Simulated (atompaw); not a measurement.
# Pseudopotential generation for Sm: PAW (atompaw), PBE

Aim: build the potential from the settings below, then test how well it stands in for the atom: scattering, ghost states and the plane-wave cutoff that it needs.

Program: atompaw 4.2.0.5. Reference atom: PBE, scalar-relativistic, spherical and spin-unpolarised. All values are calculated.

**1. Starting point**

Typed settings, in words:

| Property | Result |
| --- | --- |
| element | samarium (Sm, Z = 62) |
| type | PAW |
| frozen core | [Kr] 4d10 |
| valence charge | 16 |
| reference configuration | 4f6 5s2 5p6 5d0 6s2 6p0 |
| partial waves | 5s (bound): rc 2.65 bohr; 6s (bound): rc 2.05 bohr; 5p (bound): rc 2.80 bohr; 6p (bound, empty): rc 3.00 bohr; 5d (bound, empty): rc 3.00 bohr; 5d channel at 3.5 Ry: rc 3.00 bohr; 4f (bound): rc 1.60 bohr; 4f channel at 0.7 Ry: rc 1.60 bohr |
| local potential | bessel scheme, radius 2.75 bohr |
| core correction | smooth core density matched at 1.22 bohr |
| augmentation charge | besselshape compensation charge, radius 2.45 bohr; PAW radius 3.00 bohr; waves and projectors: custom polynom vanderbiltortho |

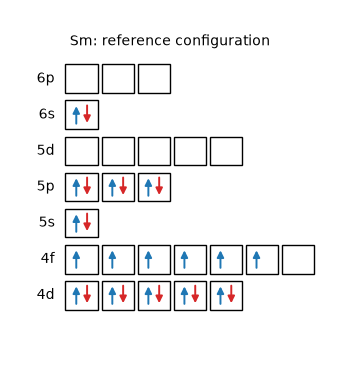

The outer shells as boxes. The arrows follow Hund's rule for the drawing; the calculation itself is spin-unpolarised.

**2. Generation**

Contents of Sm.input:

```
Sm 62
GGA-PBE scalarrelativistic loggrid 2001 logderivrange -5 5 251
6 6 5 4 0 0
6 1 0
5 2 0
4 3 6
0 0 0
c
c
c
c
v
v
c
c
c
v
v
c
c
v
v
3
3.00 2.45 2.75 1.22
n
n
y
3.5
n
y
0.7
n
custom polynom vanderbiltortho besselshape
bessel
2.65
2.05
2.80
3.00
3.00
3.00
1.60
1.60
PWSCFOUT
UPFDX 0.0125d0 UPFXMIN -7.d0 UPFZMESH 62.d0
END
```

On the command line:

```console
$ atompaw < Sm.input > Sm.log
```

Output in the file Sm (summary file):

```text
 Completed calculations for Sm (AE)

 Exchange-correlation type: GGA, Perdew-Burke-Ernzerhof

 Radial integration grid is logarithmic 
 r0 =   1.0892634E-04 h =   6.7534333E-03   n =      2001 rmax =   8.0000000E+01

 Scalar relativistic calculation

 AEatom converged in  37 iterations
   nz     =  62.00
   delta  =       3.629268470706E-16

 All Electron Orbital energies:         
  n  l      occupancy      energy
  1  0      2.0000000E+00 -3.4309351E+03
  2  0      2.0000000E+00 -5.6064492E+02
  3  0      2.0000000E+00 -1.2283510E+02
  4  0      2.0000000E+00 -2.4407939E+01
  5  0      2.0000000E+00 -3.1803140E+00
  6  0      2.0000000E+00 -2.6333891E-01
  2  1      6.0000000E+00 -5.0008363E+02
  3  1      6.0000000E+00 -1.0390628E+02
  4  1      6.0000000E+00 -1.8188759E+01
  5  1      6.0000000E+00 -1.7075059E+00
  6  1      0.0000000E+00 -8.8812685E-02
  3  2      1.0000000E+01 -7.8293926E+01
  4  2      1.0000000E+01 -9.4666409E+00
  5  2      0.0000000E+00 -1.2367959E-01
  4  3      6.0000000E+00 -1.8165950E-01

 Total energy
   Total                    :   -20854.42520813738884

 ---
 Completed calculations for Sm (SC)

 Exchange-correlation type: GGA, Perdew-Burke-Ernzerhof

 Radial integration grid is logarithmic 
 r0 =   1.0892634E-04 h =   6.7534333E-03   n =      2001 rmax =   8.0000000E+01

 Scalar relativistic calculation

 SCatom converged in   4 iterations
   nz     =  62.00
   delta  =       1.997415204078E-16

 Valence Electron Orbital energies:         
  n  l      occupancy      energy
   5  0      2.0000000E+00 -3.1803140E+00
   6  0      2.0000000E+00 -2.6333891E-01
   5  1      6.0000000E+00 -1.7075059E+00
   6  1      0.0000000E+00 -8.8812685E-02
   5  2      0.0000000E+00 -1.2367960E-01
   4  3      6.0000000E+00 -1.8165950E-01

 Total energy
   Total                    :   -20854.42520813148440
   Valence                  :     -603.82809669701385

 PAW parameters: 
       lmax =            3
         rc =    3.0036347465589861     
        irc =         1515
   rc_shape =    2.4527552713013980     
    rc_vloc =    2.7511669757510853     
    rc_core =    1.2233141985681026     
   Vloc: truncated form - Vps(r)=A.sin(qr)/r for r<rc
   Projector type: polynomial pseudization + Vanderbilt ortho.
   Bessel compensation charge shape zeroed at   2.4528E+00

 Number of basis functions     8
 No.   n  nodes  l      Energy         Cp coeff         Occ
  1    5    4    0   -0.3180314E+01 -0.1018809E+01  0.2000000E+01
  2    6    5    0   -0.2633389E+00 -0.1896867E+02  0.2000000E+01
  3    5    3    1   -0.1707506E+01  0.1303723E+01  0.6000000E+01
  4    6    4    1   -0.8881268E-01  0.1490428E+03  0.0000000E+00
  5    5    2    2   -0.1236796E+00 -0.8124522E+01  0.0000000E+00
  6  999    3    2    0.3500000E+01  0.6408875E+01  0.0000000E+00
  7    4    0    3   -0.1816595E+00 -0.1522199E+01  0.6000000E+01
  8  999    1    3    0.7000000E+00 -0.9309954E+01  0.0000000E+00

 Eigenvalues of overlap operator (in the basis of projectors):
    1        6.43283746E-01
    2        1.56470013E+00
    3        1.92865394E+00
    4        3.91314943E+00
    5        1.28420478E+01
    6        3.18431995E+01
    7        9.33463296E+01
    8        2.28299288E+02

 Orbital leakage outside PAW augmentation regions
   orb  is_core?  %out_of_sphere
   1 0    T           0.00
   2 0    T           0.00
   3 0    T           0.00
   4 0    T           0.00
   5 0    F           0.52
   6 0    F          81.71
   2 1    T           0.00
   3 1    T           0.00
   4 1    T           0.00
   5 1    F           2.88
   6 1    F          95.21
   3 2    T           0.00
   4 2    T           0.00
   5 2    F          49.09
   4 3    F           1.79

 Summary of PAW energies
   Total valence energy     :   -603.82809559949044
   Smooth energy            :     36.40191279963203
   One center               :   -640.23000839912243
   Smooth kinetic           :     33.27740015521555
   Vloc energy              :     17.36569545041956
   Smooth exch-corr         :    -19.71366463553754
   One-center xc            :   -450.77940523009278
```

Wall time 11 s (1 thread, shared host).

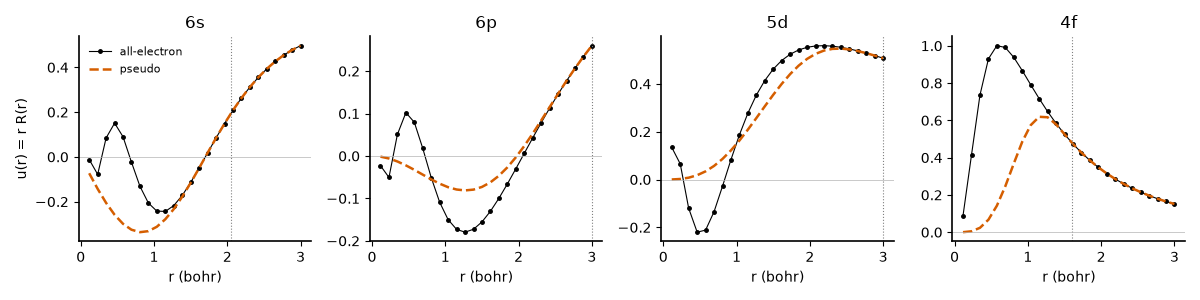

All-electron and pseudo partial waves (6s, 6p, 5d, 4f), with the matching radii dotted. The curves join 26 sampled radii, too few to resolve the innermost nodes.

**3. Scattering by logarithmic derivatives**

Taken from the files of the generation run. The phase is arctan(r·u′/u) with u = r·R, unwrapped, with energies in Ry. A pole is an energy at which the radial function vanishes at the test radius. The pseudo phase is shifted by a multiple of π to meet the all-electron one at the reference energy. Levels narrower than the energy grid can be missing from the poles. The last column is the largest difference on the grid between −1 and +1 Ry.

```tsv
channel	radius (bohr)	reference (Ry)	poles AE	poles PS	window around the reference with phases within 0.05 rad (Ry)	largest difference near zero (rad)
s	3.00	-0.26	-3.13, 2.48	-3.13, 2.37	below 3.8	0.005
p	3.00	-0.09	-1.54, 3.73	-1.54, 3.95	the whole range	0.020
d	3.00	-0.12	0.67	0.68	the whole range	0.003
f	3.00	-0.18	-0.14, 3.33	-0.14, 3.51	below 4.2	0.000
```

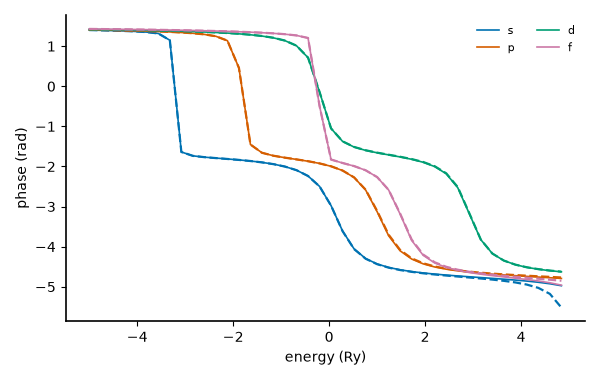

All-electron (solid) and pseudo (dashed) phases against energy.

**4. Cutoff and ghost test in a Bessel basis**

This step uses the generator's waves and projectors in a separate script. Basis: spherical Bessel functions vanishing at 20 bohr, q² up to the cutoff; potential fixed at the reference.

All-electron valence levels (Ry): 5s -3.1803, 6s -0.2633, 5p -1.7075, 6p -0.0888, 5d -0.1237, 4f -0.1817. The lowest levels of each channel (Ry) by cutoff; the last column sums, over occupied levels, occupation times the distance from the level at 400 Ry. A positive value at high cutoff is not a bound level.

```csv
cutoff (Ry),s #1,s #2,p #1,p #2,d #1,f #1,Σ f·Δε (mRy)
8,-3.1794,-0.2618,-1.7021,-0.0886,-0.1215,0.0911,1673.7
18,-3.1803,-0.2633,-1.7074,-0.0887,-0.1236,0.0910,1636.8
35,-3.1803,-0.2633,-1.7075,-0.0887,-0.1237,-0.1432,231.0
55,-3.1803,-0.2633,-1.7075,-0.0887,-0.1237,-0.1778,23.5
70,-3.1803,-0.2633,-1.7075,-0.0887,-0.1237,-0.1802,8.9
90,-3.1803,-0.2633,-1.7075,-0.0887,-0.1237,-0.1814,1.7
110,-3.1803,-0.2633,-1.7075,-0.0887,-0.1237,-0.1815,1.0
140,-3.1803,-0.2633,-1.7075,-0.0887,-0.1237,-0.1816,0.2
400,-3.1803,-0.2633,-1.7075,-0.0887,-0.1237,-0.1817,0.0
```

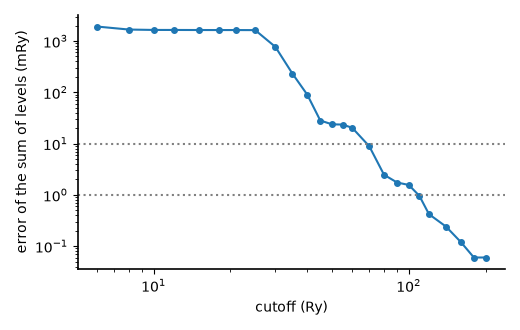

Occupation-weighted error of the valence levels against the cutoff; the dotted lines mark 10 and 1 mRy.

The sum stays within 10 mRy from 70 Ry and within 1 mRy from 110 Ry. The sum leaves out empty levels, which can need more. Ghost test: no level below the all-electron spectrum of its channel (s, p, d, f tested).

**5. Results**

| quantity | value |
| --- | --- |
| cutoffs for 10 and 1 mRy, occupied levels | 70 Ry and 110 Ry |
| bound ghosts | none found |
| largest phase difference near zero energy, channels read | 0.020 rad |
| lowest eigenvalue of the overlap (Bessel basis) | 0.473 (s) |
| share of valence orbitals outside the PAW sphere | 5s 1 %, 6s 82 %, 5p 3 %, 6p 95 %, 5d 49 %, 4f 2 % |
| UPF file | written |

What this shows: By its cutoff, 70 Ry for the looser tolerance, it is of middling hardness. The slowest occupied level is 4f: taken alone it needs 80 Ry to come within 1 mRy, against 12 Ry for 5p. The Bessel-basis test finds no level below the valence levels. Near zero energy the phases of the channels with partial waves agree within 0.020 rad. All of this concerns the isolated atom, not yet a solid.
